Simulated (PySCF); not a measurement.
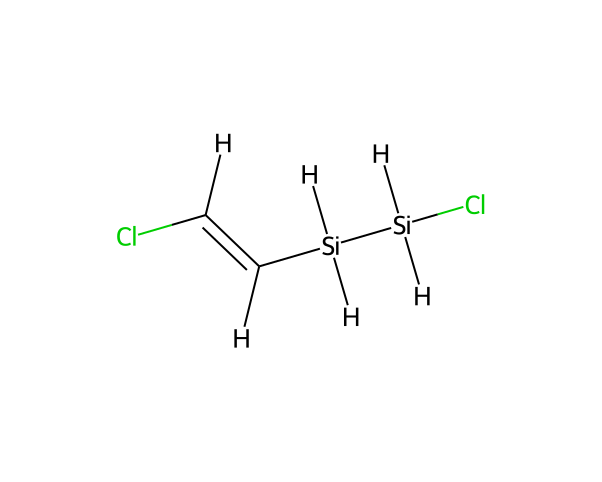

The drawing above gives the connectivity. The computed structure is the end point of a PBE0-D3(BJ)/def2-SVP optimisation. No frequency run is at hand to confirm it as a minimum.

Describe the 3D structure.

Formula C2H6Cl2Si2. As SMILES it reads `Cl/C=C/[SiH2][SiH2]Cl`. It has no ring. Among its groups: alkene, C–Cl bond, Si–H bond. Coordination: 2 C trigonal planar; 2 Si tetrahedral.

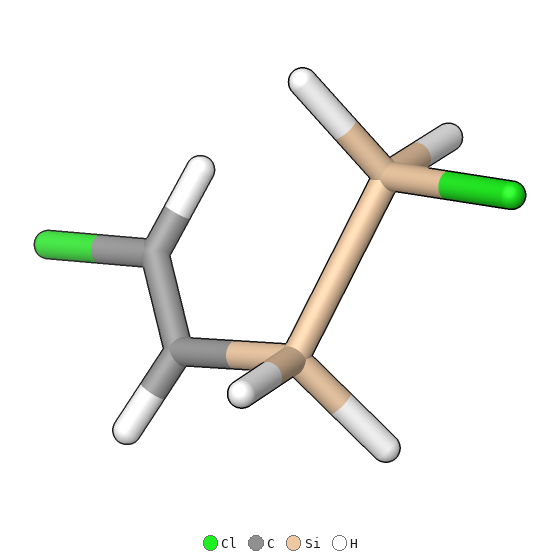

The PBE0-D3(BJ)/def2-SVP geometry optimisation behind this (12 atoms in its input) took 82 s (wall time) on one thread of Arm Neoverse V1, with a peak memory of 0.53 GiB. The host was shared with other jobs.
